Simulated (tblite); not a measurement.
Relaxed scan of C2H8AlAsS

- system: C2H8AlAsS, SMILES CC[S][AlH][AsH2]
- method: GFN2-xTB relaxed scan under a harmonic restraint, gas phase (tblite 0.8.0)

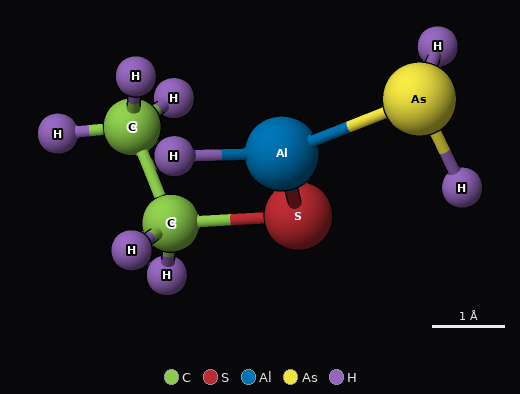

*The input geometry (ball-and-stick view, seen at a tilt). Sticks mark near contacts.*

Input:
```
{"job": {"xc": "GFN2-xTB", "basis": "xTB", "coordinate": [["t", [12, 3, 11, 4], 0.3333333333333333], ["t", [3, 11, 12, 4], 0.3333333333333333], ["t", [11, 12, 3, 4], 0.3333333333333333]], "kind": "drive"}, "charge": 0, "multiplicity": 1}
C     -1.857717     0.105803    -0.881535
C     -1.487191    -0.405331     0.495880
S      0.157862    -1.231631     0.487248
Al     1.421867     0.582473     0.502775
As     3.794506     0.402584     0.188820
H     -2.857223     0.537710    -0.863764
H     -1.145921     0.873815    -1.195949
H     -1.836180    -0.703324    -1.608185
H     -1.454155     0.415205     1.217337
H     -2.189849    -1.161659     0.842713
H      0.534780     1.832384     0.783162
H      3.566985    -0.841035     1.032536
H      3.347848    -0.406507    -1.018764
```

The first line tells a small driver script what to run in tblite; the rest is the geometry in Å.

Machine: 1 CPU thread, shared host.

Command:
```bash
OMP_NUM_THREADS=1 python <driver script> task.json out
```

Output:
```
point  coordinate     E/eV
  0     47.800     -409.67593
  1     33.300     -409.28667
  2     17.900     -408.88112
  3     -0.000     -408.63510
  4    -17.900     -408.88468
  5    -33.400     -409.29423
  6    -47.300     -409.65745
  7    -59.200     -409.81655
```

Key numbers:

- outcome: converged
- wall time: 1.8 s
- peak memory: 0.19 GiB

Hardware: one thread of Arm Neoverse V2. The machine was shared with other jobs.
